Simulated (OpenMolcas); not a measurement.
## H₂O: excited-state calculation (part 1 of 3)

System: H₂O.
Method: CASSCF/ANO-RCC-VDZP, DKH2 (OpenMolcas 26.06).

The geometry comes from this level: PBE0-D4/def2-TZVP.

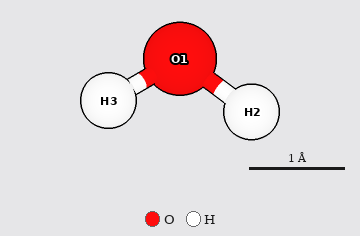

**Figure 1.** The structure as given in the input (ball-and-stick view, seen at a tilt; atoms are numbered from 1 in the order of the input).

## Summary

```json
{"quantity": "outcome", "value": "converged"}
{"quantity": "total energy", "value": "−76.064720 hartree"}
{"quantity": "CASSCF energy", "value": "−76.064720 hartree"}
{"quantity": "basis functions", "value": "24"}
{"quantity": "hardware", "value": "1 thread of Intel Xeon @ 2.50GHz (Skylake/Cascade Lake), 176 GiB of memory available, shared host"}
{"quantity": "wall time", "value": "8.7 s"}
{"quantity": "peak memory", "value": "0.41 GiB"}
```

## Remarks

Further notes kept with the run: an active orbital turned away from the chosen space.

## Input file
```
&GATEWAY
Coord
3
angstrom
O       -0.302700       0.200200      -0.140600
H        0.466500       0.548400       0.315300
H       -0.163800      -0.748600      -0.174700
Basis = ANO-RCC-MB
Group = NoSym
&SEWARD
&RASSCF
FileOrb = $CurrDir/step1.LocOrb
Alter = 1
1 3 5
Spin = 1
Nactel = 2 0 0
Inactive = 4
Ras2 = 2
CIRoot = 3 3 1
OrbListing = Nothing
>>> COPY $Project.RunFile RUNFIL1
>>> COPY $Project.RasOrb INPORB
&GATEWAY
Coord
3
angstrom
O       -0.302700       0.200200      -0.140600
H        0.466500       0.548400       0.315300
H       -0.163800      -0.748600      -0.174700
Basis = ANO-RCC-VDZP
Group = NoSym
&SEWARD
>>> COPY $Project.RunFile RUNFIL2
&EXPBAS
&RASSCF
FileOrb = $Project.ExpOrb
Spin = 1
Nactel = 2 0 0
Inactive = 4
Ras2 = 2
CIRoot = 3 3 1
OrbListing = Few
```

Launched with:
```bash
export MOLCAS_MEM=1860
pymolcas step2.inp > step2.log
```

## The program's output
```
--- Start Module: gateway ---

                                              &GATEWAY

                       available to each process: 1.9 GB of memory, 1 thread

++    Symmetry information:
      ---------------------

                    Character Table for C1

                             E
                    a        1  x, y, xy, Rz, z, xz, Ry, yz, Rx, I
--

++    Basis set information:
      ----------------------

      Basis set label: O.ANO-RCC...2S1P.

      Electronic valence basis set:
      ------------------
      Associated Effective Charge   8.000000 au
      Associated Actual Charge      8.000000 au
      Nuclear Model: Point charge

      Shell  nPrim  nBasis  Cartesian Spherical Contaminant
         s      14       2        X
         p       9       1        X

      Basis set label: H.ANO-RCC...1S.

      Electronic valence basis set:
      ------------------
      Associated Effective Charge   1.000000 au
      Associated Actual Charge      1.000000 au
      Nuclear Model: Point charge

      Shell  nPrim  nBasis  Cartesian Spherical Contaminant
         s       8       1        X
--

++    Molecular structure info:
      -------------------------

                    ************************************************
                    **** Cartesian Coordinates / bohr, angstrom ****
                    ************************************************

     Center  Label                x              y              z                     x              y              z
        1      O1              -0.572020       0.378323      -0.265695             -0.302700       0.200200      -0.140600
        2      H2               0.881557       1.036326       0.595831              0.466500       0.548400       0.315300
        3      H3              -0.309537      -1.414649      -0.330135             -0.163800      -0.748600      -0.174700

                    ***************************************
                    *    InterNuclear Distances / bohr    *
                    ***************************************

               1 O1            2 H2            3 H3
    1 O1       0.000000
    2 H2       1.813307        0.000000
    3 H3       1.813229        2.878089        0.000000

                    *******************************************
                    *    InterNuclear Distances / angstrom    *
                    *******************************************

               1 O1            2 H2            3 H3
    1 O1       0.000000
    2 H2       0.959561        0.000000
    3 H3       0.959519        1.523019        0.000000

                    **************************************
                    *    Valence Bond Angles / degree    *
                    **************************************
                          Atom centers                 Phi
                      2 H2       1 O1       3 H3       105.05
                      1 O1       2 H2       3 H3        37.47
                      1 O1       3 H3       2 H2        37.48
--

            Nuclear Potential Energy              9.17130075 au

--- Stop Module: gateway /rc=_RC_ALL_IS_WELL_ ---

--- Start Module: seward ---

                                              &SEWARD

                       available to each process: 1.9 GB of memory, 1 thread

               SEWARD will generate:
                  Multipole Moment integrals up to order  2
                  Kinetic Energy integrals
                  Nuclear Attraction integrals (point charge)
                  One-Electron Hamiltonian integrals
                  Velocity integrals
                  Relativistic Douglas-Kroll-Hess integrals:
                    - Parametrization         : EXP
                    - DKH order of Hamiltonian: 2
                    - DKH order of Properties : 0
                         - multipole moment operators
                         - electric potential operators
                         - contact operators
                  Orbital angular momentum around ( -0.4760   0.3148  -0.2211 )
                  Velocity quadrupole around ( -0.4760   0.3148  -0.2211 )
                  Atomic mean-field integrals
                  Two-Electron Repulsion integrals

                   Integrals are discarded if absolute value <: 1.00E-14
                   Integral cutoff threshold is set to       <: 1.00E-16

            Nuclear Potential Energy              9.17130075 au

      Basis set specifications :
      Symmetry species         a
      Basis functions            7

--- Stop Module: seward /rc=_RC_ALL_IS_WELL_ ---
--- Module seward spent 1 second ---

--- Start Module: rasscf ---

                                              &RASSCF

                       available to each process: 1.9 GB of memory, 1 thread

      Header of the ONEINT file:
      --------------------------

      OrdInt status: non-squared

      Cartesian coordinates in angstrom:
      -----------------------------------------------------
      No.  Label        X            Y            Z
      -----------------------------------------------------
       1   O1        -0.30270000   0.20020000  -0.14060000
       2   H2         0.46650000   0.54840000   0.31530000
       3   H3        -0.16380000  -0.74860000  -0.17470000
      -----------------------------------------------------
      Nuclear repulsion energy =    9.17130075

++    Wave function specifications:
      -----------------------------

      Number of closed shell electrons           8
      Number of electrons in active shells       2
      Max number of holes in RAS1 space          0
      Max nr of electrons in RAS3 space          0
      Number of inactive orbitals                4
      Number of active orbitals                  2
      Number of secondary orbitals               1
      Spin quantum number                      0.0
      State symmetry                             1
--

++    Orbital specifications:
      -----------------------

      Symmetry species                           1
                                                 a
      Frozen orbitals                            0
      Inactive orbitals                          4
      Active orbitals                            2
      RAS1 orbitals                              0
      RAS2 orbitals                              2
      RAS3 orbitals                              0
      Secondary orbitals                         1
      Deleted orbitals                           0
      Number of basis functions                  7
--

++    CI expansion specifications:
      ----------------------------

      Number of CSFs                             3
      Number of spin combinations                3
      Number of determinants                     4
      Number of root(s) required                 3
      Root chosen for geometry opt.              3
      CI roots used                              1     2     3
      weights                                0.333 0.333 0.333
      highest root included in the CI            3
      max. size of the explicit Hamiltonian      3
--

++    Optimization specifications:
      ----------------------------

      RASSCF algorithm: Conventional
      Maximum number of macro iterations       200
      Maximum number of SX iterations          100
      Threshold for RASSCF energy            1.000E-08
      Threshold for max MO rotation          1.000E-01
      Threshold for max BLB element          1.000E-04
      Level shift parameter                  5.000E-01
      Make Quasi-Newton update
--

      The MO-coefficients are taken from the file:
      step1.LocOrb
      Title:Localised orbitals

      Total molecular charge    0.00

      Molecular orbitals exchanged:
        In symmetry  1 :   3   5

      ************************************************************************************************************************
      *                                            Wave function control section                                             *
      ************************************************************************************************************************

                                         RASSCF iterations: Energy and convergence statistics
                                         ----------------------------------------------------

          iter iter root      energy       change     param      element    value   shift minimum  type update hh:mm:ss
 Nr of preliminary CI iterations:   1
        1   1    9    0   -75.06854891    0.00E+00  -2.06E-01*   4   5 1 -2.87E-01*  0.33   0.00    SX    NO    0:00:00
        2   1    9    0   -75.22074193   -1.52E-01*  1.59E-01*   4   5 1 -2.21E-01*  0.22   0.00    SX    NO    0:00:00
        3   1    9    0   -75.28990588   -6.92E-02*  1.03E-01*   4   5 1 -1.34E-01*  0.17   0.00    SX    NO    0:00:00
        4   1    8    0   -75.31322257   -2.33E-02*  6.68E-02    4   5 1 -7.91E-02*  0.15   0.00    SX    NO    0:00:00
        5   1    8    0   -75.32263325   -9.41E-03*  8.26E-02    4   5 1 -5.07E-02*  0.14   2.50    LS   YES    0:00:00
        6   1    8    0   -75.32969054   -7.06E-03* -8.98E-02    2   5 1  4.13E-02*  0.13   1.79    QN   YES    0:00:00
        7   1    8    0   -75.33718515   -7.49E-03*  1.48E-01*   2   5 1  5.50E-02*  0.12   2.50    QN   YES    0:00:00
        8   1    8    0   -75.34848225   -1.13E-02* -1.63E-01*   2   5 1  6.01E-02*  0.10   1.91    QN   YES    0:00:00
        9   1    8    0   -75.35723526   -8.75E-03* -1.32E-01*   2   5 1  4.76E-02*  0.09   1.73    QN   YES    0:00:00
       10   1    8    0   -75.36287282   -5.64E-03* -7.10E-02    4   5 1  2.42E-02*  0.08   1.61    QN   YES    0:00:00
       11   1    7    0   -75.36580739   -2.93E-03*  3.55E-02    6   7 1 -1.79E-02*  0.08   1.45    QN   YES    0:00:00
       12   1    8    0   -75.36679520   -9.88E-04* -2.69E-02    6   7 1 -1.01E-02*  0.08   1.48    QN   YES    0:00:00
       13   1    7    0   -75.36716600   -3.71E-04*  1.70E-02    4   5 1 -6.77E-03*  0.08   1.59    QN   YES    0:00:00
       14   1    6    0   -75.36731244   -1.46E-04* -6.58E-03    4   5 1 -3.35E-03*  0.08   1.34    QN   YES    0:00:00
       15   1    6    0   -75.36733591   -2.35E-05* -1.99E-03    4   5 1 -7.31E-04*  0.08   1.21    QN   YES    0:00:00
       16   1    5    0   -75.36733740   -1.48E-06*  2.56E-04    6   7 1  6.67E-05   0.08   1.10    QN   YES    0:00:00
       17   1    4    0   -75.36733742   -2.68E-08*  2.05E-05    2   7 1 -1.72E-05   0.08   1.07    QN   YES    0:00:00
       18   1    3    0   -75.36733742   -3.13E-10  -1.99E-06    2   7 1 -2.94E-06   0.08   1.10    QN   YES    0:00:00
      Convergence after 18 iterations
       19   1    3    0   -75.36733742   -6.58E-12  -1.99E-06    2   7 1 -2.43E-07   0.08   1.10    QN   YES    0:00:00

      ************************************************************************************************************************
                                                      Wave function printout:
                       occupation of active orbitals, and spin coupling of open shells (u,d: Spin up or down)
      ************************************************************************************************************************

      Note: transformation to natural orbitals
      has been made, which may change the order of the CSFs.

      printout of CI-coefficients larger than  0.05 for root  1
      energy=     -75.988832
      conf/sym  11     Coeff  Weight
             1  20   0.98854 0.97721
             2  ud  -0.14547 0.02116

      printout of CI-coefficients larger than  0.05 for root  2
      energy=     -75.404778
      conf/sym  11     Coeff  Weight
             1  20   0.14455 0.02090
             2  ud   0.98919 0.97850

      printout of CI-coefficients larger than  0.05 for root  3
      energy=     -74.708403
      conf/sym  11     Coeff  Weight
             3  02   0.99888 0.99776

      Natural orbitals and occupation numbers for root  1
      sym 1:   1.994883   0.005117

      Natural orbitals and occupation numbers for root  2
      sym 1:   1.168927   0.831073

      Natural orbitals and occupation numbers for root  3
      sym 1:   0.003762   1.996238

      ************************************************************************************************************************
      *                                                    Final results                                                     *
      ************************************************************************************************************************

++    Final optimization conditions:
      ------------------------------

      Average CI energy                             -75.36733742
      RASSCF energy for state  3                    -74.70840259
      Super-CI energy                                -0.00000000
      RASSCF energy change                           -0.00000000
      Max change in MO coefficients              -1.812E-06
      Max non-diagonal density matrix element    -1.992E-06
      Maximum BLB matrix element                 -2.430E-07
      (orbital pair   2,   7 in symmetry   1)
      Norm of electronic gradient            2.256E-01
--

      Final state energy(ies):
      ------------------------

::    RASSCF root number  1 Total energy:    -75.98883178
::    RASSCF root number  2 Total energy:    -75.40477789
::    RASSCF root number  3 Total energy:    -74.70840259
      Von Neumann Entropy (Root   1) =  0.02571

      Mulliken population analysis for root number:  1
      -----------------------------------------------

++    Molecular charges:
      ------------------

      Mulliken charges per centre
      ---------------------------

                O1      H2      H3
      Total    8.8455  0.5772  0.5772

      N-E     -0.8455  0.4228  0.4228

      Total electronic charge=   10.000000
```
